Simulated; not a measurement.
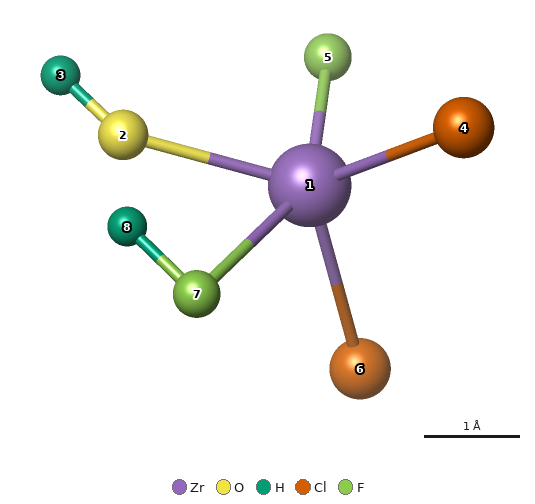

The starting structure (ball-and-stick view, seen at a tilt; atoms are numbered from 1 in the order of the input). Sticks mark near contacts.

# Molecular dynamics of ZrH₂Cl₂OF₂ (part 1 of 3)

The run: molecular dynamics of ZrH₂Cl₂OF₂. Method and program: RKS PBE0-D4/def2-SVP.

It belongs to a series of runs on one base structure; here: dynamics from the highest image of the converged band. Figures and captions count atoms from 1; the log counts them from 0 in places.

Output
```
Engine: dft, x86_64-unknown-linux-gnu
Functional definition: PBE0
  parameter a = 0.25
  parameter kappa = 0.804
  parameter beta = 0.06672455060314922
  exchange = (1 - a)*pbe_x(kappa = kappa, mu = beta*pi^2/3) + a*exact_x
  correlation = pbe_c(beta = beta)
1218 factors; integrals over basis functions are off by at most 2.9e-4 eV
mean field evaluation 1: about -33812.0677 eV, gradient 6.1e1 eV
mean field evaluation 2: about -33785.2848 eV, gradient 1.4e2 eV
mean field evaluation 4: about -33818.4178 eV, gradient 7.9e0 eV
mean field evaluation 8: about -33818.5661 eV, gradient 6.2e-1 eV
mean field evaluation 16: about -33818.5668 eV, gradient 1.9e-5 eV
mean field -33818.56676593 eV, -1242.8094056000 hartree, gradient 2.0e-5 eV, S^2 0.000000; 0 other end points of the search recorded, 0 dependent functions left out
the calculation of the forces begins
reference -33818.56683195 eV, -1242.8094080261 hartree; 37, 37 occupied and 82, 82 virtual orbitals, 1218 factors
md step     0: t =     0.00 fs  T =   100.0 K  F+E_penalty+E_count = -33818.75616688 eV  E_kin = 0.077556 eV  conserved = -33818.67861088 eV  (29 SCF iters)
these checks for a lower state are left out or cut short: starts, cluster_reference, orbital_swaps, neighbouring_geometries, increment
1218 factors; integrals over basis functions are off by at most 2.9e-4 eV
mean field -33818.56613256 eV, -1242.8093823243 hartree, gradient 8.2e-6 eV, S^2 0.000000; 0 other end points of the search recorded, 0 dependent functions left out
the calculation of the forces begins
reference -33818.56619856 eV, -1242.8093847498 hartree; 37, 37 occupied and 82, 82 virtual orbitals, 1218 factors
md step     1: t =     0.50 fs  T =    99.2 K  F+E_penalty+E_count = -33818.75557406 eV  E_kin = 0.076972 eV  conserved = -33818.67860206 eV  (27 SCF iters, 3 dispersion substeps)
[... from here on the SCF iterations and repeated set-up lines of each step are left out, up to the last step ...]
md step     2: t =     1.00 fs  T =    97.2 K  F+E_penalty+E_count = -33818.75396339 eV  E_kin = 0.075384 eV  conserved = -33818.67857935 eV  (27 SCF iters, 3 dispersion substeps)
md step     3: t =     1.50 fs  T =    94.3 K  F+E_penalty+E_count = -33818.75168974 eV  E_kin = 0.073136 eV  conserved = -33818.67855372 eV  (26 SCF iters, 3 dispersion substeps)
md step     4: t =     2.00 fs  T =    91.1 K  F+E_penalty+E_count = -33818.74915537 eV  E_kin = 0.070619 eV  conserved = -33818.67853595 eV  (26 SCF iters, 3 dispersion substeps)
md step     5: t =     2.50 fs  T =    87.8 K  F+E_penalty+E_count = -33818.74664087 eV  E_kin = 0.068109 eV  conserved = -33818.67853212 eV  (26 SCF iters, 3 dispersion substeps)
md step     6: t =     3.00 fs  T =    84.7 K  F+E_penalty+E_count = -33818.74420999 eV  E_kin = 0.065669 eV  conserved = -33818.67854116 eV  (26 SCF iters, 3 dispersion substeps)
md step     7: t =     3.50 fs  T =    81.5 K  F+E_penalty+E_count = -33818.74172619 eV  E_kin = 0.063171 eV  conserved = -33818.67855552 eV  (26 SCF iters, 3 dispersion substeps)
md step     8: t =     4.00 fs  T =    77.9 K  F+E_penalty+E_count = -33818.73897120 eV  E_kin = 0.060407 eV  conserved = -33818.67856448 eV  (26 SCF iters, 3 dispersion substeps)
md step     9: t =     4.50 fs  T =    73.8 K  F+E_penalty+E_count = -33818.73581114 eV  E_kin = 0.057252 eV  conserved = -33818.67855943 eV  (26 SCF iters, 3 dispersion substeps)
md step    10: t =     5.00 fs  T =    69.4 K  F+E_penalty+E_count = -33818.73232770 eV  E_kin = 0.053788 eV  conserved = -33818.67853936 eV  (26 SCF iters, 3 dispersion substeps)
md step    11: t =     5.50 fs  T =    64.9 K  F+E_penalty+E_count = -33818.72883533 eV  E_kin = 0.050324 eV  conserved = -33818.67851174 eV  (26 SCF iters, 3 dispersion substeps)
md step    12: t =     6.00 fs  T =    61.0 K  F+E_penalty+E_count = -33818.72576145 eV  E_kin = 0.047272 eV  conserved = -33818.67848966 eV  (26 SCF iters, 3 dispersion substeps)
md step    13: t =     6.50 fs  T =    58.0 K  F+E_penalty+E_count = -33818.72344332 eV  E_kin = 0.044959 eV  conserved = -33818.67848482 eV  (26 SCF iters, 3 dispersion substeps)
md step    14: t =     7.00 fs  T =    56.0 K  F+E_penalty+E_count = -33818.72195583 eV  E_kin = 0.043457 eV  conserved = -33818.67849906 eV  (26 SCF iters, 3 dispersion substeps)
md step    15: t =     7.50 fs  T =    54.9 K  F+E_penalty+E_count = -33818.72108140 eV  E_kin = 0.042558 eV  conserved = -33818.67852385 eV  (26 SCF iters, 3 dispersion substeps)
md step    16: t =     8.00 fs  T =    54.0 K  F+E_penalty+E_count = -33818.72043972 eV  E_kin = 0.041894 eV  conserved = -33818.67854544 eV  (26 SCF iters, 3 dispersion substeps)
md step    17: t =     8.50 fs  T =    53.1 K  F+E_penalty+E_count = -33818.71969798 eV  E_kin = 0.041145 eV  conserved = -33818.67855310 eV  (26 SCF iters, 3 dispersion substeps)
md step    18: t =     9.00 fs  T =    51.8 K  F+E_penalty+E_count = -33818.71873795 eV  E_kin = 0.040194 eV  conserved = -33818.67854440 eV  (26 SCF iters, 3 dispersion substeps)
md step    19: t =     9.50 fs  T =    50.5 K  F+E_penalty+E_count = -33818.71769476 eV  E_kin = 0.039169 eV  conserved = -33818.67852555 eV  (26 SCF iters, 3 dispersion substeps)
md step    20: t =    10.00 fs  T =    49.5 K  F+E_penalty+E_count = -33818.71686261 eV  E_kin = 0.038355 eV  conserved = -33818.67850721 eV  (26 SCF iters, 3 dispersion substeps)
md step    21: t =    10.50 fs  T =    49.0 K  F+E_penalty+E_count = -33818.71652965 eV  E_kin = 0.038031 eV  conserved = -33818.67849894 eV  (26 SCF iters, 3 dispersion substeps)
md step    22: t =    11.00 fs  T =    49.4 K  F+E_penalty+E_count = -33818.71682813 eV  E_kin = 0.038323 eV  conserved = -33818.67850494 eV  (30 SCF iters, 3 dispersion substeps)
md step    23: t =    11.50 fs  T =    50.5 K  F+E_penalty+E_count = -33818.71766799 eV  E_kin = 0.039146 eV  conserved = -33818.67852233 eV  (26 SCF iters, 3 dispersion substeps)
md step    24: t =    12.00 fs  T =    51.9 K  F+E_penalty+E_count = -33818.71878157 eV  E_kin = 0.040239 eV  conserved = -33818.67854246 eV  (26 SCF iters, 3 dispersion substeps)
md step    25: t =    12.50 fs  T =    53.3 K  F+E_penalty+E_count = -33818.71985904 eV  E_kin = 0.041304 eV  conserved = -33818.67855482 eV  (26 SCF iters, 3 dispersion substeps)
md step    26: t =    13.00 fs  T =    54.4 K  F+E_penalty+E_count = -33818.72071133 eV  E_kin = 0.042159 eV  conserved = -33818.67855267 eV  (25 SCF iters, 3 dispersion substeps)
md step    27: t =    13.50 fs  T =    55.2 K  F+E_penalty+E_count = -33818.72137438 eV  E_kin = 0.042837 eV  conserved = -33818.67853706 eV  (25 SCF iters, 3 dispersion substeps)
md step    28: t =    14.00 fs  T =    56.2 K  F+E_penalty+E_count = -33818.72208835 eV  E_kin = 0.043570 eV  conserved = -33818.67851798 eV  (25 SCF iters, 3 dispersion substeps)
md step    29: t =    14.50 fs  T =    57.6 K  F+E_penalty+E_count = -33818.72314412 eV  E_kin = 0.044635 eV  conserved = -33818.67850897 eV  (26 SCF iters, 3 dispersion substeps)
md step    30: t =    15.00 fs  T =    59.5 K  F+E_penalty+E_count = -33818.72467680 eV  E_kin = 0.046158 eV  conserved = -33818.67851889 eV  (26 SCF iters, 3 dispersion substeps)
md step    31: t =    15.50 fs  T =    61.9 K  F+E_penalty+E_count = -33818.72653161 eV  E_kin = 0.047986 eV  conserved = -33818.67854582 eV  (26 SCF iters, 3 dispersion substeps)
md step    32: t =    16.00 fs  T =    64.1 K  F+E_penalty+E_count = -33818.72829371 eV  E_kin = 0.049716 eV  conserved = -33818.67857769 eV  (25 SCF iters, 3 dispersion substeps)
md step    33: t =    16.50 fs  T =    65.6 K  F+E_penalty+E_count = -33818.72947216 eV  E_kin = 0.050873 eV  conserved = -33818.67859943 eV  (25 SCF iters, 3 dispersion substeps)
md step    34: t =    17.00 fs  T =    65.9 K  F+E_penalty+E_count = -33818.72973139 eV  E_kin = 0.051130 eV  conserved = -33818.67860130 eV  (25 SCF iters, 3 dispersion substeps)
md step    35: t =    17.50 fs  T =    65.1 K  F+E_penalty+E_count = -33818.72904255 eV  E_kin = 0.050459 eV  conserved = -33818.67858325 eV  (25 SCF iters, 3 dispersion substeps)
md step    36: t =    18.00 fs  T =    63.3 K  F+E_penalty+E_count = -33818.72768513 eV  E_kin = 0.049131 eV  conserved = -33818.67855421 eV  (26 SCF iters, 3 dispersion substeps)
md step    37: t =    18.50 fs  T =    61.4 K  F+E_penalty+E_count = -33818.72611329 eV  E_kin = 0.047587 eV  conserved = -33818.67852635 eV  (26 SCF iters, 3 dispersion substeps)
md step    38: t =    19.00 fs  T =    59.6 K  F+E_penalty+E_count = -33818.72476534 eV  E_kin = 0.046256 eV  conserved = -33818.67850982 eV  (26 SCF iters, 3 dispersion substeps)
md step    39: t =    19.50 fs  T =    58.5 K  F+E_penalty+E_count = -33818.72390382 eV  E_kin = 0.045395 eV  conserved = -33818.67850873 eV  (26 SCF iters, 3 dispersion substeps)
md step    40: t =    20.00 fs  T =    58.1 K  F+E_penalty+E_count = -33818.72355042 eV  E_kin = 0.045031 eV  conserved = -33818.67851985 eV  (26 SCF iters, 3 dispersion substeps)
md step    41: t =    20.50 fs  T =    58.0 K  F+E_penalty+E_count = -33818.72353604 eV  E_kin = 0.045001 eV  conserved = -33818.67853459 eV  (26 SCF iters, 3 dispersion substeps)
md step    42: t =    21.00 fs  T =    58.1 K  F+E_penalty+E_count = -33818.72363658 eV  E_kin = 0.045094 eV  conserved = -33818.67854302 eV  (26 SCF iters, 3 dispersion substeps)
md step    43: t =    21.50 fs  T =    58.3 K  F+E_penalty+E_count = -33818.72372680 eV  E_kin = 0.045188 eV  conserved = -33818.67853922 eV  (26 SCF iters, 3 dispersion substeps)
md step    44: t =    22.00 fs  T =    58.5 K  F+E_penalty+E_count = -33818.72386829 eV  E_kin = 0.045343 eV  conserved = -33818.67852549 eV  (26 SCF iters, 3 dispersion substeps)
md step    45: t =    22.50 fs  T =    59.0 K  F+E_penalty+E_count = -33818.72427192 eV  E_kin = 0.045760 eV  conserved = -33818.67851177 eV  (26 SCF iters, 3 dispersion substeps)
md step    46: t =    23.00 fs  T =    60.1 K  F+E_penalty+E_count = -33818.72514511 eV  E_kin = 0.046635 eV  conserved = -33818.67850991 eV  (30 SCF iters, 3 dispersion substeps)
md step    47: t =    23.50 fs  T =    61.9 K  F+E_penalty+E_count = -33818.72651177 eV  E_kin = 0.047986 eV  conserved = -33818.67852571 eV  (26 SCF iters, 3 dispersion substeps)
md step    48: t =    24.00 fs  T =    63.9 K  F+E_penalty+E_count = -33818.72812538 eV  E_kin = 0.049571 eV  conserved = -33818.67855410 eV  (26 SCF iters, 3 dispersion substeps)
md step    49: t =    24.50 fs  T =    65.7 K  F+E_penalty+E_count = -33818.72954576 eV  E_kin = 0.050964 eV  conserved = -33818.67858191 eV  (26 SCF iters, 3 dispersion substeps)
md step    50: t =    25.00 fs  T =    66.7 K  F+E_penalty+E_count = -33818.73034334 eV  E_kin = 0.051748 eV  conserved = -33818.67859496 eV  (26 SCF iters, 3 dispersion substeps)
md step    51: t =    25.50 fs  T =    66.7 K  F+E_penalty+E_count = -33818.73031581 eV  E_kin = 0.051729 eV  conserved = -33818.67858635 eV  (26 SCF iters, 3 dispersion substeps)
md step    52: t =    26.00 fs  T =    65.8 K  F+E_penalty+E_count = -33818.72959530 eV  E_kin = 0.051036 eV  conserved = -33818.67855949 eV  (26 SCF iters, 3 dispersion substeps)
md step    53: t =    26.50 fs  T =    64.6 K  F+E_penalty+E_count = -33818.72859609 eV  E_kin = 0.050070 eV  conserved = -33818.67852622 eV  (26 SCF iters, 3 dispersion substeps)
md step    54: t =    27.00 fs  T =    63.6 K  F+E_penalty+E_count = -33818.72783494 eV  E_kin = 0.049335 eV  conserved = -33818.67850029 eV  (26 SCF iters, 3 dispersion substeps)
md step    55: t =    27.50 fs  T =    63.5 K  F+E_penalty+E_count = -33818.72771527 eV  E_kin = 0.049223 eV  conserved = -33818.67849195 eV  (26 SCF iters, 3 dispersion substeps)
md step    56: t =    28.00 fs  T =    64.3 K  F+E_penalty+E_count = -33818.72836701 eV  E_kin = 0.049863 eV  conserved = -33818.67850377 eV  (26 SCF iters, 3 dispersion substeps)
md step    57: t =    28.50 fs  T =    65.9 K  F+E_penalty+E_count = -33818.72960698 eV  E_kin = 0.051077 eV  conserved = -33818.67853012 eV  (26 SCF iters, 3 dispersion substeps)
md step    58: t =    29.00 fs  T =    67.7 K  F+E_penalty+E_count = -33818.73103068 eV  E_kin = 0.052472 eV  conserved = -33818.67855858 eV  (25 SCF iters, 3 dispersion substeps)
md step    59: t =    29.50 fs  T =    69.1 K  F+E_penalty+E_count = -33818.73219801 eV  E_kin = 0.053621 eV  conserved = -33818.67857710 eV  (26 SCF iters, 3 dispersion substeps)
md step    60: t =    30.00 fs  T =    69.9 K  F+E_penalty+E_count = -33818.73282252 eV  E_kin = 0.054244 eV  conserved = -33818.67857900 eV  (27 SCF iters, 3 dispersion substeps)
md step    61: t =    30.50 fs  T =    70.0 K  F+E_penalty+E_count = -33818.73287351 eV  E_kin = 0.054307 eV  conserved = -33818.67856690 eV  (27 SCF iters, 3 dispersion substeps)
md step    62: t =    31.00 fs  T =    69.6 K  F+E_penalty+E_count = -33818.73253358 eV  E_kin = 0.053982 eV  conserved = -33818.67855145 eV  (27 SCF iters, 3 dispersion substeps)
md step    63: t =    31.50 fs  T =    69.0 K  F+E_penalty+E_count = -33818.73203552 eV  E_kin = 0.053491 eV  conserved = -33818.67854458 eV  (27 SCF iters, 3 dispersion substeps)
md step    64: t =    32.00 fs  T =    68.2 K  F+E_penalty+E_count = -33818.73148117 eV  E_kin = 0.052930 eV  conserved = -33818.67855149 eV  (27 SCF iters, 3 dispersion substeps)
md step    65: t =    32.50 fs  T =    67.3 K  F+E_penalty+E_count = -33818.73076284 eV  E_kin = 0.052196 eV  conserved = -33818.67856718 eV  (27 SCF iters, 3 dispersion substeps)
md step    66: t =    33.00 fs  T =    65.8 K  F+E_penalty+E_count = -33818.72964024 eV  E_kin = 0.051061 eV  conserved = -33818.67857972 eV  (26 SCF iters, 3 dispersion substeps)
md step    67: t =    33.50 fs  T =    63.6 K  F+E_penalty+E_count = -33818.72792191 eV  E_kin = 0.049344 eV  conserved = -33818.67857817 eV  (26 SCF iters, 3 dispersion substeps)
md step    68: t =    34.00 fs  T =    60.7 K  F+E_penalty+E_count = -33818.72563333 eV  E_kin = 0.047074 eV  conserved = -33818.67855923 eV  (25 SCF iters, 3 dispersion substeps)
md step    69: t =    34.50 fs  T =    57.4 K  F+E_penalty+E_count = -33818.72307105 eV  E_kin = 0.044543 eV  conserved = -33818.67852820 eV  (31 SCF iters, 3 dispersion substeps)
md step    70: t =    35.00 fs  T =    54.4 K  F+E_penalty+E_count = -33818.72071859 eV  E_kin = 0.042222 eV  conserved = -33818.67849653 eV  (26 SCF iters, 3 dispersion substeps)
md step    71: t =    35.50 fs  T =    52.3 K  F+E_penalty+E_count = -33818.71907042 eV  E_kin = 0.040595 eV  conserved = -33818.67847583 eV  (26 SCF iters, 3 dispersion substeps)
md step    72: t =    36.00 fs  T =    51.5 K  F+E_penalty+E_count = -33818.71845054 eV  E_kin = 0.039977 eV  conserved = -33818.67847314 eV  (26 SCF iters, 3 dispersion substeps)
md step    73: t =    36.50 fs  T =    52.1 K  F+E_penalty+E_count = -33818.71890185 eV  E_kin = 0.040413 eV  conserved = -33818.67848848 eV  (26 SCF iters, 3 dispersion substeps)
md step    74: t =    37.00 fs  T =    53.7 K  F+E_penalty+E_count = -33818.72018772 eV  E_kin = 0.041673 eV  conserved = -33818.67851463 eV  (26 SCF iters, 3 dispersion substeps)
md step    75: t =    37.50 fs  T =    55.9 K  F+E_penalty+E_count = -33818.72190323 eV  E_kin = 0.043362 eV  conserved = -33818.67854084 eV  (26 SCF iters, 3 dispersion substeps)
md step    76: t =    38.00 fs  T =    58.1 K  F+E_penalty+E_count = -33818.72364529 eV  E_kin = 0.045088 eV  conserved = -33818.67855722 eV  (27 SCF iters, 3 dispersion substeps)
md step    77: t =    38.50 fs  T =    60.1 K  F+E_penalty+E_count = -33818.72516552 eV  E_kin = 0.046605 eV  conserved = -33818.67856027 eV  (26 SCF iters, 3 dispersion substeps)
md step    78: t =    39.00 fs  T =    61.7 K  F+E_penalty+E_count = -33818.72642672 eV  E_kin = 0.047872 eV  conserved = -33818.67855431 eV  (26 SCF iters, 3 dispersion substeps)
md step    79: t =    39.50 fs  T =    63.2 K  F+E_penalty+E_count = -33818.72753437 eV  E_kin = 0.048985 eV  conserved = -33818.67854938 eV  (26 SCF iters, 3 dispersion substeps)
md step    80: t =    40.00 fs  T =    64.5 K  F+E_penalty+E_count = -33818.72858551 eV  E_kin = 0.050032 eV  conserved = -33818.67855352 eV  (27 SCF iters, 3 dispersion substeps)
md step    81: t =    40.50 fs  T =    65.7 K  F+E_penalty+E_count = -33818.72954492 eV  E_kin = 0.050979 eV  conserved = -33818.67856621 eV  (27 SCF iters, 3 dispersion substeps)
md step    82: t =    41.00 fs  T =    66.6 K  F+E_penalty+E_count = -33818.73024805 eV  E_kin = 0.051670 eV  conserved = -33818.67857848 eV  (27 SCF iters, 3 dispersion substeps)
md step    83: t =    41.50 fs  T =    67.0 K  F+E_penalty+E_count = -33818.73054012 eV  E_kin = 0.051963 eV  conserved = -33818.67857751 eV  (27 SCF iters, 3 dispersion substeps)
md step    84: t =    42.00 fs  T =    66.9 K  F+E_penalty+E_count = -33818.73046343 eV  E_kin = 0.051907 eV  conserved = -33818.67855691 eV  (26 SCF iters, 3 dispersion substeps)
md step    85: t =    42.50 fs  T =    66.8 K  F+E_penalty+E_count = -33818.73035201 eV  E_kin = 0.051830 eV  conserved = -33818.67852191 eV  (27 SCF iters, 3 dispersion substeps)
md step    86: t =    43.00 fs  T =    67.4 K  F+E_penalty+E_count = -33818.73075210 eV  E_kin = 0.052264 eV  conserved = -33818.67848761 eV  (26 SCF iters, 3 dispersion substeps)
md step    87: t =    43.50 fs  T =    69.3 K  F+E_penalty+E_count = -33818.73219269 eV  E_kin = 0.053721 eV  conserved = -33818.67847133 eV  (26 SCF iters, 3 dispersion substeps)
md step    88: t =    44.00 fs  T =    72.8 K  F+E_penalty+E_count = -33818.73492061 eV  E_kin = 0.056436 eV  conserved = -33818.67848416 eV  (26 SCF iters, 3 dispersion substeps)
md step    89: t =    44.50 fs  T =    77.6 K  F+E_penalty+E_count = -33818.73873247 eV  E_kin = 0.060207 eV  conserved = -33818.67852507 eV  (26 SCF iters, 3 dispersion substeps)
md step    90: t =    45.00 fs  T =    83.0 K  F+E_penalty+E_count = -33818.74298882 eV  E_kin = 0.064407 eV  conserved = -33818.67858150 eV  (27 SCF iters, 3 dispersion substeps)
md step    91: t =    45.50 fs  T =    87.9 K  F+E_penalty+E_count = -33818.74680812 eV  E_kin = 0.068174 eV  conserved = -33818.67863426 eV  (27 SCF iters, 3 dispersion substeps)
```

Cost: the PBE0-D4/def2-SVP dynamics run behind this (8 atoms in its input) took 3.2 min (wall time) on 4 threads of AMD EPYC 9R45 (Zen 5), with a peak memory of 0.33 GiB. Command: `dft run input.yaml --threads 4 --pin off --max-ram 5120MiB --backend cpu --events-out ev --progress --plain --runs-dir out`. The host was shared, and the program was a development build.
